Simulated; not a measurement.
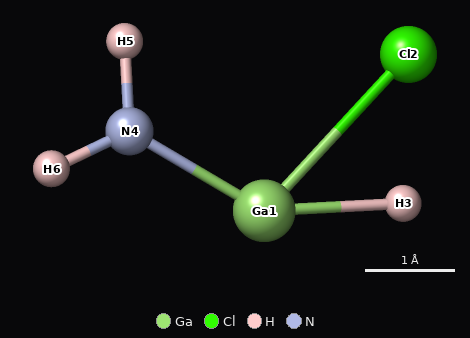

Fig. 1: The input geometry (ball-and-stick view, seen at a tilt; atoms are numbered from 1 in the order of the input). Sticks mark near contacts.

Molecular dynamics of GaNH₃Cl (part 1 of 3)

The run: molecular dynamics of GaNH₃Cl. Method and program: RKS LDA/def2-SVP.

It belongs to a series of runs on one base structure; here: dynamics from the highest image of the converged band. Figures and captions count atoms from 1; the log counts them from 0 in places.

### Input file
```yaml
crystal:
  periodic: [false, false, false]
  atoms:
    - { symbol: Ga, position_ang: [0.32751, 0.305977, -0.705762] }
    - { symbol: Cl, position_ang: [0.839252, -0.441236, 1.628535] }
    - { symbol: H, position_ang: [1.637736, 0.198659, 0.26441] }
    - { symbol: "N", position_ang: [-1.438134, 0.038409, -0.875009] }
    - { symbol: H, position_ang: [-1.99788, -0.343852, -0.105223] }
    - { symbol: H, position_ang: [-1.983383, 0.242043, -1.71675] }
basis:
  gaussian: { orbitals: def2-SVP }
hamiltonian:
  xc: lda
md:
  timestep: 0.5
  n_steps: 200
  ensemble: nve
  temperature: 100.0
  initial_velocities: maxwell_boltzmann
  seed: 6628
```

Launch command:
```bash
dft run input.yaml --threads 1 --pin off --max-ram 2048MiB --backend cpu --events-out ev --progress --plain --runs-dir out
```

### Output
```
Engine: dft, aarch64-unknown-linux-gnu
Functional definition: SPW92
  exchange = slater_x
  correlation = pw_c
896 factors; their error is unknown
mean field evaluation 1: about -66282.2629 eV, gradient 7.2e1 eV
mean field evaluation 2: about -66219.0853 eV, gradient 1.5e2 eV
mean field evaluation 4: about -66289.9557 eV, gradient 2.5e1 eV
mean field evaluation 8: about -66292.1040 eV, gradient 2.2e-1 eV
mean field evaluation 16: about -66292.0591 eV, gradient 6.9e-4 eV
mean field -66292.05906350 eV, -2436.1882362122 hartree, gradient 6.7e-5 eV, S^2 0.000000; 0 other end points of the search recorded, 0 dependent functions left out
the calculation of the forces begins
reference -66292.05909488 eV, -2436.1882373652 hartree; 29, 29 occupied and 50, 50 virtual orbitals, 896 factors
md step     0: t =     0.00 fs  T =   100.0 K  F+E_penalty+E_count = -66292.05906350 eV  E_kin = 0.051704 eV  conserved = -66292.00735950 eV  (27 SCF iters)
these checks for a lower state are left out or cut short: starts, cluster_reference, orbital_swaps, neighbouring_geometries, increment
896 factors; their error is unknown
mean field -66292.05862996 eV, -2436.1882202798 hartree, gradient 1.4e-5 eV, S^2 0.000000; 0 other end points of the search recorded, 0 dependent functions left out
the calculation of the forces begins
reference -66292.05866134 eV, -2436.1882214329 hartree; 29, 29 occupied and 50, 50 virtual orbitals, 896 factors
md step     1: t =     0.50 fs  T =    99.2 K  F+E_penalty+E_count = -66292.05862996 eV  E_kin = 0.051276 eV  conserved = -66292.00735435 eV  (30 SCF iters)
[... from here on the SCF iterations and repeated set-up lines of each step are left out, up to the last step ...]
md step     2: t =     1.00 fs  T =    96.9 K  F+E_penalty+E_count = -66292.05742106 eV  E_kin = 0.050085 eV  conserved = -66292.00733586 eV  (30 SCF iters)
md step     3: t =     1.50 fs  T =    93.7 K  F+E_penalty+E_count = -66292.05573515 eV  E_kin = 0.048424 eV  conserved = -66292.00731093 eV  (30 SCF iters)
md step     4: t =     2.00 fs  T =    90.3 K  F+E_penalty+E_count = -66292.05397062 eV  E_kin = 0.046682 eV  conserved = -66292.00728860 eV  (30 SCF iters)
md step     5: t =     2.50 fs  T =    87.4 K  F+E_penalty+E_count = -66292.05248770 eV  E_kin = 0.045212 eV  conserved = -66292.00727534 eV  (29 SCF iters)
md step     6: t =     3.00 fs  T =    85.5 K  F+E_penalty+E_count = -66292.05150022 eV  E_kin = 0.044226 eV  conserved = -66292.00727415 eV  (30 SCF iters)
md step     7: t =     3.50 fs  T =    84.6 K  F+E_penalty+E_count = -66292.05103331 eV  E_kin = 0.043751 eV  conserved = -66292.00728221 eV  (30 SCF iters)
md step     8: t =     4.00 fs  T =    84.5 K  F+E_penalty+E_count = -66292.05096595 eV  E_kin = 0.043673 eV  conserved = -66292.00729301 eV  (30 SCF iters)
md step     9: t =     4.50 fs  T =    84.8 K  F+E_penalty+E_count = -66292.05113487 eV  E_kin = 0.043836 eV  conserved = -66292.00729882 eV  (30 SCF iters)
md step    10: t =     5.00 fs  T =    85.4 K  F+E_penalty+E_count = -66292.05145547 eV  E_kin = 0.044161 eV  conserved = -66292.00729428 eV  (29 SCF iters)
md step    11: t =     5.50 fs  T =    86.5 K  F+E_penalty+E_count = -66292.05200566 eV  E_kin = 0.044727 eV  conserved = -66292.00727914 eV  (29 SCF iters)
md step    12: t =     6.00 fs  T =    88.5 K  F+E_penalty+E_count = -66292.05303068 eV  E_kin = 0.045772 eV  conserved = -66292.00725867 eV  (30 SCF iters)
md step    13: t =     6.50 fs  T =    92.1 K  F+E_penalty+E_count = -66292.05485978 eV  E_kin = 0.047618 eV  conserved = -66292.00724158 eV  (30 SCF iters)
md step    14: t =     7.00 fs  T =    97.7 K  F+E_penalty+E_count = -66292.05776658 eV  E_kin = 0.050530 eV  conserved = -66292.00723678 eV  (30 SCF iters)
md step    15: t =     7.50 fs  T =   105.6 K  F+E_penalty+E_count = -66292.06183350 eV  E_kin = 0.054585 eV  conserved = -66292.00724839 eV  (30 SCF iters)
md step    16: t =     8.00 fs  T =   115.3 K  F+E_penalty+E_count = -66292.06688834 eV  E_kin = 0.059615 eV  conserved = -66292.00727376 eV  (29 SCF iters)
md step    17: t =     8.50 fs  T =   126.2 K  F+E_penalty+E_count = -66292.07254528 eV  E_kin = 0.065241 eV  conserved = -66292.00730473 eV  (30 SCF iters)
md step    18: t =     9.00 fs  T =   137.3 K  F+E_penalty+E_count = -66292.07833122 eV  E_kin = 0.071000 eV  conserved = -66292.00733162 eV  (29 SCF iters)
md step    19: t =     9.50 fs  T =   147.9 K  F+E_penalty+E_count = -66292.08383619 eV  E_kin = 0.076488 eV  conserved = -66292.00734793 eV  (30 SCF iters)
md step    20: t =    10.00 fs  T =   157.6 K  F+E_penalty+E_count = -66292.08881704 eV  E_kin = 0.081465 eV  conserved = -66292.00735249 eV  (30 SCF iters)
md step    21: t =    10.50 fs  T =   166.1 K  F+E_penalty+E_count = -66292.09321480 eV  E_kin = 0.085865 eV  conserved = -66292.00735013 eV  (29 SCF iters)
md step    22: t =    11.00 fs  T =   173.6 K  F+E_penalty+E_count = -66292.09708597 eV  E_kin = 0.089738 eV  conserved = -66292.00734750 eV  (30 SCF iters)
md step    23: t =    11.50 fs  T =   180.1 K  F+E_penalty+E_count = -66292.10049510 eV  E_kin = 0.093144 eV  conserved = -66292.00735118 eV  (29 SCF iters)
md step    24: t =    12.00 fs  T =   185.8 K  F+E_penalty+E_count = -66292.10341855 eV  E_kin = 0.096056 eV  conserved = -66292.00736299 eV  (30 SCF iters)
md step    25: t =    12.50 fs  T =   190.2 K  F+E_penalty+E_count = -66292.10571148 eV  E_kin = 0.098331 eV  conserved = -66292.00738053 eV  (30 SCF iters)
md step    26: t =    13.00 fs  T =   192.9 K  F+E_penalty+E_count = -66292.10714693 eV  E_kin = 0.099750 eV  conserved = -66292.00739663 eV  (29 SCF iters)
md step    27: t =    13.50 fs  T =   193.6 K  F+E_penalty+E_count = -66292.10751806 eV  E_kin = 0.100114 eV  conserved = -66292.00740368 eV  (30 SCF iters)
md step    28: t =    14.00 fs  T =   192.2 K  F+E_penalty+E_count = -66292.10675808 eV  E_kin = 0.099362 eV  conserved = -66292.00739559 eV  (30 SCF iters)
md step    29: t =    14.50 fs  T =   188.9 K  F+E_penalty+E_count = -66292.10503347 eV  E_kin = 0.097663 eV  conserved = -66292.00737041 eV  (30 SCF iters)
md step    30: t =    15.00 fs  T =   184.6 K  F+E_penalty+E_count = -66292.10276934 eV  E_kin = 0.095437 eV  conserved = -66292.00733218 eV  (30 SCF iters)
md step    31: t =    15.50 fs  T =   180.4 K  F+E_penalty+E_count = -66292.10058532 eV  E_kin = 0.093296 eV  conserved = -66292.00728973 eV  (29 SCF iters)
md step    32: t =    16.00 fs  T =   177.7 K  F+E_penalty+E_count = -66292.09915519 eV  E_kin = 0.091901 eV  conserved = -66292.00725422 eV  (28 SCF iters)
md step    33: t =    16.50 fs  T =   177.5 K  F+E_penalty+E_count = -66292.09903231 eV  E_kin = 0.091797 eV  conserved = -66292.00723568 eV  (28 SCF iters)
md step    34: t =    17.00 fs  T =   180.4 K  F+E_penalty+E_count = -66292.10050135 eV  E_kin = 0.093263 eV  conserved = -66292.00723831 eV  (29 SCF iters)
md step    35: t =    17.50 fs  T =   186.2 K  F+E_penalty+E_count = -66292.10351472 eV  E_kin = 0.096255 eV  conserved = -66292.00725941 eV  (28 SCF iters)
md step    36: t =    18.00 fs  T =   194.3 K  F+E_penalty+E_count = -66292.10773504 eV  E_kin = 0.100444 eV  conserved = -66292.00729093 eV  (28 SCF iters)
md step    37: t =    18.50 fs  T =   203.7 K  F+E_penalty+E_count = -66292.11266201 eV  E_kin = 0.105339 eV  conserved = -66292.00732292 eV  (29 SCF iters)
md step    38: t =    19.00 fs  T =   213.6 K  F+E_penalty+E_count = -66292.11778897 eV  E_kin = 0.110442 eV  conserved = -66292.00734723 eV  (29 SCF iters)
md step    39: t =    19.50 fs  T =   223.1 K  F+E_penalty+E_count = -66292.12272843 eV  E_kin = 0.115368 eV  conserved = -66292.00736052 eV  (29 SCF iters)
md step    40: t =    20.00 fs  T =   231.9 K  F+E_penalty+E_count = -66292.12726538 eV  E_kin = 0.119901 eV  conserved = -66292.00736400 eV  (28 SCF iters)
md step    41: t =    20.50 fs  T =   239.8 K  F+E_penalty+E_count = -66292.13133703 eV  E_kin = 0.123975 eV  conserved = -66292.00736224 eV  (29 SCF iters)
md step    42: t =    21.00 fs  T =   246.8 K  F+E_penalty+E_count = -66292.13496454 eV  E_kin = 0.127605 eV  conserved = -66292.00735995 eV  (28 SCF iters)
md step    43: t =    21.50 fs  T =   253.0 K  F+E_penalty+E_count = -66292.13818104 eV  E_kin = 0.130821 eV  conserved = -66292.00735956 eV  (29 SCF iters)
md step    44: t =    22.00 fs  T =   258.5 K  F+E_penalty+E_count = -66292.14099173 eV  E_kin = 0.133631 eV  conserved = -66292.00736068 eV  (29 SCF iters)
md step    45: t =    22.50 fs  T =   263.1 K  F+E_penalty+E_count = -66292.14337984 eV  E_kin = 0.136019 eV  conserved = -66292.00736042 eV  (29 SCF iters)
md step    46: t =    23.00 fs  T =   266.9 K  F+E_penalty+E_count = -66292.14535044 eV  E_kin = 0.137995 eV  conserved = -66292.00735531 eV  (28 SCF iters)
md step    47: t =    23.50 fs  T =   270.1 K  F+E_penalty+E_count = -66292.14698448 eV  E_kin = 0.139641 eV  conserved = -66292.00734321 eV  (29 SCF iters)
md step    48: t =    24.00 fs  T =   273.0 K  F+E_penalty+E_count = -66292.14847049 eV  E_kin = 0.141145 eV  conserved = -66292.00732532 eV  (28 SCF iters)
md step    49: t =    24.50 fs  T =   276.1 K  F+E_penalty+E_count = -66292.15008633 eV  E_kin = 0.142780 eV  conserved = -66292.00730642 eV  (29 SCF iters)
md step    50: t =    25.00 fs  T =   280.1 K  F+E_penalty+E_count = -66292.15212373 eV  E_kin = 0.144830 eV  conserved = -66292.00729378 eV  (29 SCF iters)
md step    51: t =    25.50 fs  T =   285.2 K  F+E_penalty+E_count = -66292.15477319 eV  E_kin = 0.147478 eV  conserved = -66292.00729521 eV  (28 SCF iters)
md step    52: t =    26.00 fs  T =   291.5 K  F+E_penalty+E_count = -66292.15800976 eV  E_kin = 0.150695 eV  conserved = -66292.00731441 eV  (29 SCF iters)
md step    53: t =    26.50 fs  T =   298.2 K  F+E_penalty+E_count = -66292.16153786 eV  E_kin = 0.154189 eV  conserved = -66292.00734890 eV  (29 SCF iters)
md step    54: t =    27.00 fs  T =   304.5 K  F+E_penalty+E_count = -66292.16483359 eV  E_kin = 0.157444 eV  conserved = -66292.00738936 eV  (28 SCF iters)
md step    55: t =    27.50 fs  T =   309.2 K  F+E_penalty+E_count = -66292.16729164 eV  E_kin = 0.159869 eV  conserved = -66292.00742228 eV  (29 SCF iters)
md step    56: t =    28.00 fs  T =   311.4 K  F+E_penalty+E_count = -66292.16843544 eV  E_kin = 0.161001 eV  conserved = -66292.00743451 eV  (29 SCF iters)
md step    57: t =    28.50 fs  T =   310.8 K  F+E_penalty+E_count = -66292.16811898 eV  E_kin = 0.160701 eV  conserved = -66292.00741847 eV  (29 SCF iters)
md step    58: t =    29.00 fs  T =   308.0 K  F+E_penalty+E_count = -66292.16664205 eV  E_kin = 0.159267 eV  conserved = -66292.00737470 eV  (29 SCF iters)
md step    59: t =    29.50 fs  T =   304.5 K  F+E_penalty+E_count = -66292.16473047 eV  E_kin = 0.157417 eV  conserved = -66292.00731351 eV  (28 SCF iters)
md step    60: t =    30.00 fs  T =   301.9 K  F+E_penalty+E_count = -66292.16337104 eV  E_kin = 0.156119 eV  conserved = -66292.00725192 eV  (28 SCF iters)
md step    61: t =    30.50 fs  T =   302.4 K  F+E_penalty+E_count = -66292.16354499 eV  E_kin = 0.156337 eV  conserved = -66292.00720833 eV  (28 SCF iters)
md step    62: t =    31.00 fs  T =   307.0 K  F+E_penalty+E_count = -66292.16594080 eV  E_kin = 0.158744 eV  conserved = -66292.00719657 eV  (29 SCF iters)
md step    63: t =    31.50 fs  T =   316.3 K  F+E_penalty+E_count = -66292.17074162 eV  E_kin = 0.163521 eV  conserved = -66292.00722095 eV  (28 SCF iters)
md step    64: t =    32.00 fs  T =   329.4 K  F+E_penalty+E_count = -66292.17756336 eV  E_kin = 0.170289 eV  conserved = -66292.00727422 eV  (28 SCF iters)
md step    65: t =    32.50 fs  T =   344.7 K  F+E_penalty+E_count = -66292.18556845 eV  E_kin = 0.178228 eV  conserved = -66292.00734044 eV  (28 SCF iters)
md step    66: t =    33.00 fs  T =   360.3 K  F+E_penalty+E_count = -66292.19371191 eV  E_kin = 0.186310 eV  conserved = -66292.00740145 eV  (28 SCF iters)
md step    67: t =    33.50 fs  T =   374.4 K  F+E_penalty+E_count = -66292.20102480 eV  E_kin = 0.193582 eV  conserved = -66292.00744287 eV  (29 SCF iters)
md step    68: t =    34.00 fs  T =   385.6 K  F+E_penalty+E_count = -66292.20683556 eV  E_kin = 0.199377 eV  conserved = -66292.00745899 eV  (29 SCF iters)
md step    69: t =    34.50 fs  T =   393.4 K  F+E_penalty+E_count = -66292.21086283 eV  E_kin = 0.203411 eV  conserved = -66292.00745213 eV  (28 SCF iters)
md step    70: t =    35.00 fs  T =   397.9 K  F+E_penalty+E_count = -66292.21318097 eV  E_kin = 0.205750 eV  conserved = -66292.00743070 eV  (28 SCF iters)
md step    71: t =    35.50 fs  T =   399.8 K  F+E_penalty+E_count = -66292.21410338 eV  E_kin = 0.206700 eV  conserved = -66292.00740294 eV  (28 SCF iters)
md step    72: t =    36.00 fs  T =   399.7 K  F+E_penalty+E_count = -66292.21405770 eV  E_kin = 0.206684 eV  conserved = -66292.00737406 eV  (28 SCF iters)
md step    73: t =    36.50 fs  T =   398.7 K  F+E_penalty+E_count = -66292.21350035 eV  E_kin = 0.206154 eV  conserved = -66292.00734618 eV  (29 SCF iters)
md step    74: t =    37.00 fs  T =   397.6 K  F+E_penalty+E_count = -66292.21287897 eV  E_kin = 0.205559 eV  conserved = -66292.00731987 eV  (29 SCF iters)
md step    75: t =    37.50 fs  T =   397.1 K  F+E_penalty+E_count = -66292.21261792 eV  E_kin = 0.205321 eV  conserved = -66292.00729673 eV  (28 SCF iters)
md step    76: t =    38.00 fs  T =   398.1 K  F+E_penalty+E_count = -66292.21308881 eV  E_kin = 0.205808 eV  conserved = -66292.00728078 eV  (28 SCF iters)
md step    77: t =    38.50 fs  T =   400.9 K  F+E_penalty+E_count = -66292.21454586 eV  E_kin = 0.207268 eV  conserved = -66292.00727775 eV  (28 SCF iters)
md step    78: t =    39.00 fs  T =   405.7 K  F+E_penalty+E_count = -66292.21703820 eV  E_kin = 0.209746 eV  conserved = -66292.00729222 eV  (28 SCF iters)
md step    79: t =    39.50 fs  T =   412.0 K  F+E_penalty+E_count = -66292.22034124 eV  E_kin = 0.213017 eV  conserved = -66292.00732470 eV  (28 SCF iters)
md step    80: t =    40.00 fs  T =   418.9 K  F+E_penalty+E_count = -66292.22395625 eV  E_kin = 0.216587 eV  conserved = -66292.00736899 eV  (28 SCF iters)
md step    81: t =    40.50 fs  T =   425.1 K  F+E_penalty+E_count = -66292.22721185 eV  E_kin = 0.219800 eV  conserved = -66292.00741224 eV  (28 SCF iters)
md step    82: t =    41.00 fs  T =   429.4 K  F+E_penalty+E_count = -66292.22946256 eV  E_kin = 0.222024 eV  conserved = -66292.00743890 eV  (28 SCF iters)
md step    83: t =    41.50 fs  T =   431.1 K  F+E_penalty+E_count = -66292.23033099 eV  E_kin = 0.222895 eV  conserved = -66292.00743556 eV  (28 SCF iters)
md step    84: t =    42.00 fs  T =   430.4 K  F+E_penalty+E_count = -66292.22991077 eV  E_kin = 0.222513 eV  conserved = -66292.00739736 eV  (28 SCF iters)
md step    85: t =    42.50 fs  T =   428.4 K  F+E_penalty+E_count = -66292.22883504 eV  E_kin = 0.221503 eV  conserved = -66292.00733193 eV  (28 SCF iters)
md step    86: t =    43.00 fs  T =   427.2 K  F+E_penalty+E_count = -66292.22814993 eV  E_kin = 0.220891 eV  conserved = -66292.00725937 eV  (28 SCF iters)
md step    87: t =    43.50 fs  T =   429.0 K  F+E_penalty+E_count = -66292.22900007 eV  E_kin = 0.221794 eV  conserved = -66292.00720579 eV  (28 SCF iters)
md step    88: t =    44.00 fs  T =   435.2 K  F+E_penalty+E_count = -66292.23222342 eV  E_kin = 0.225030 eV  conserved = -66292.00719333 eV  (28 SCF iters)
md step    89: t =    44.50 fs  T =   446.3 K  F+E_penalty+E_count = -66292.23801103 eV  E_kin = 0.230781 eV  conserved = -66292.00723028 eV  (28 SCF iters)
md step    90: t =    45.00 fs  T =   461.2 K  F+E_penalty+E_count = -66292.24577991 eV  E_kin = 0.238473 eV  conserved = -66292.00730698 eV  (28 SCF iters)
md step    91: t =    45.50 fs  T =   477.6 K  F+E_penalty+E_count = -66292.25432123 eV  E_kin = 0.246922 eV  conserved = -66292.00739961 eV  (28 SCF iters)
md step    92: t =    46.00 fs  T =   492.6 K  F+E_penalty+E_count = -66292.26216655 eV  E_kin = 0.254687 eV  conserved = -66292.00747981 eV  (28 SCF iters)
md step    93: t =    46.50 fs  T =   503.8 K  F+E_penalty+E_count = -66292.26802721 eV  E_kin = 0.260502 eV  conserved = -66292.00752548 eV  (28 SCF iters)
md step    94: t =    47.00 fs  T =   509.9 K  F+E_penalty+E_count = -66292.27114530 eV  E_kin = 0.263618 eV  conserved = -66292.00752699 eV  (28 SCF iters)
md step    95: t =    47.50 fs  T =   510.5 K  F+E_penalty+E_count = -66292.27145121 eV  E_kin = 0.263962 eV  conserved = -66292.00748875 eV  (28 SCF iters)
md step    96: t =    48.00 fs  T =   506.9 K  F+E_penalty+E_count = -66292.26950417 eV  E_kin = 0.262079 eV  conserved = -66292.00742547 eV  (28 SCF iters)
md step    97: t =    48.50 fs  T =   500.8 K  F+E_penalty+E_count = -66292.26626873 eV  E_kin = 0.258913 eV  conserved = -66292.00735597 eV  (28 SCF iters)
md step    98: t =    49.00 fs  T =   494.2 K  F+E_penalty+E_count = -66292.26282087 eV  E_kin = 0.255523 eV  conserved = -66292.00729761 eV  (28 SCF iters)
md step    99: t =    49.50 fs  T =   489.0 K  F+E_penalty+E_count = -66292.26007714 eV  E_kin = 0.252816 eV  conserved = -66292.00726137 eV  (28 SCF iters)
md step   100: t =    50.00 fs  T =   486.2 K  F+E_penalty+E_count = -66292.25861568 eV  E_kin = 0.251365 eV  conserved = -66292.00725089 eV  (29 SCF iters)
md step   101: t =    50.50 fs  T =   486.1 K  F+E_penalty+E_count = -66292.25861200 eV  E_kin = 0.251348 eV  conserved = -66292.00726358 eV  (28 SCF iters)
md step   102: t =    51.00 fs  T =   488.5 K  F+E_penalty+E_count = -66292.25987626 eV  E_kin = 0.252584 eV  conserved = -66292.00729268 eV  (28 SCF iters)
md step   103: t =    51.50 fs  T =   492.5 K  F+E_penalty+E_count = -66292.26195760 eV  E_kin = 0.254628 eV  conserved = -66292.00733009 eV  (28 SCF iters)
md step   104: t =    52.00 fs  T =   496.9 K  F+E_penalty+E_count = -66292.26427571 eV  E_kin = 0.256908 eV  conserved = -66292.00736758 eV  (28 SCF iters)
md step   105: t =    52.50 fs  T =   500.6 K  F+E_penalty+E_count = -66292.26625311 eV  E_kin = 0.258855 eV  conserved = -66292.00739817 eV  (29 SCF iters)
md step   106: t =    53.00 fs  T =   502.9 K  F+E_penalty+E_count = -66292.26743046 eV  E_kin = 0.260015 eV  conserved = -66292.00741544 eV  (28 SCF iters)
md step   107: t =    53.50 fs  T =   503.1 K  F+E_penalty+E_count = -66292.26756317 eV  E_kin = 0.260148 eV  conserved = -66292.00741500 eV  (28 SCF iters)
```

Cost: the LDA/def2-SVP dynamics run behind this (6 atoms in its input) took 4.5 min (wall time) on one thread of Arm Neoverse V1, with a peak memory of 0.13 GiB. The host was shared with other jobs. The program was a development build.
